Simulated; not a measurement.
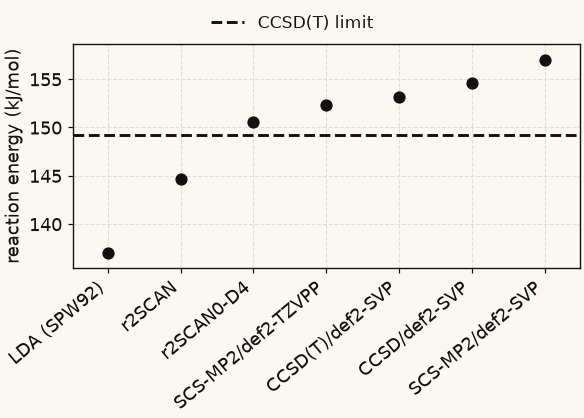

Electronic reaction energy of SiPH₅SO (O[SiH2]PS) + CH₅FOSi (C[SiH](O)F) → CH₇FOSi₂ (C[SiH](F)[SiH2]O) + PH₃SO (OPS) (SMILES in brackets) at several levels (functionals in def2-TZVPP unless a basis is named), isolated molecules at PBE0-D4 triple-zeta geometries, minima by their frequencies, no zero-point or thermal terms. The line is frozen-core CCSD(T) at the basis limit (MP2 extrapolated from triple and quadruple zeta, plus CCSD(T) less MP2 in a smaller set). No dispersion term is added to r2SCAN. The distance of SCS-MP2/def2-TZVPP, CCSD(T)/def2-SVP, CCSD/def2-SVP and SCS-MP2/def2-SVP to the limit includes basis error.

What do zero-point energy and temperature add?

Zero-point change −0.1 kJ/mol; at 298.15 K and 1 bar the CCSD(T) limit plus thermal terms gives an enthalpy of reaction of 149.5 and a free energy of 147.1 kJ/mol (harmonic PBE0-D4 modes, ideal gas).

Which level comes closest to the line (CCSD(T) limit), and which misses most?

Closest r2SCAN0-D4 (150.6 kJ/mol), against 149.2 kJ/mol; farthest LDA (SPW92) (137.0 kJ/mol).

Caveats: one conformer of each flexible molecule.
